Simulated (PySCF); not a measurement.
# Run report: CH₄S₂, single-point calculation

- system: CH₄S₂
- method: HF/Sapporo-DZP, GHF, X2C-SO (PySCF 2.14.0)

The run did not end well. The geometry comes from this level: PBE0-D4/def2-TZVP.

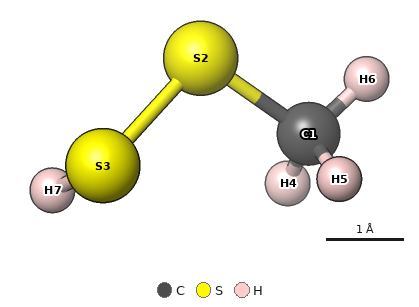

The structure as given in the input (ball-and-stick view, seen at a tilt; atoms are numbered from 1 in the order of the input). Bond lengths as drawn: C–H 1.09 Å, C–S 1.80 Å, H–S 1.35 Å and S–S 2.04 Å.

### Input file (job.py)
```python
from pyscf import gto, scf

mol = gto.M(
    atom='''
C     -1.431845     1.003445    -0.480935
S      0.776111     0.592240     2.079833
S      3.663990    -1.345674     0.430480
H     -2.211924    -0.804267    -1.084892
H     -0.539139     1.963992    -2.067549
H     -2.952697     2.184901     0.264184
H      2.811157    -3.723138     0.772142
''',
    basis='sapporo-dzp',
    verbose=3,
    unit='bohr',
    max_memory=1860,
)

mf = scf.GHF(mol).x2c1e()
mf.kernel()
for _ in range(3):
    mo, _, stable, _ = mf.stability(return_status=True)
    if stable:
        break
    mf.kernel(mf.make_rdm1(mo, mf.mo_occ))

etot = mf.e_tot
print(f'total energy: {etot:.8f} hartree')
mf.analyze()
```

Run as:
```bash
OMP_NUM_THREADS=1 python job.py
```

### Log
```
converged SCF energy = -837.141609746793  <S^2> = 0.00028718505  2S+1 = 1.0005742
<class 'pyscf.x2c.x2c.X2C1eGHF'> wavefunction is stable in the internal stability analysis
ValueError: not enough values to unpack (expected 4, got 2)
```

### What the run reported

- outcome: ended with an error
- SCF energy: −837.141610 hartree
- basis functions: 70
- ⟨S²⟩: 0.000
- HOMO: −9.72 eV
- LUMO: 3.26 eV
- dipole moment: 1.94 D
- hardware: 1 thread of Arm Neoverse V2, 24 GiB of memory available, shared host
- wall time: 13 s
- peak memory: 0.21 GiB

The run ended with an error: “ValueError”
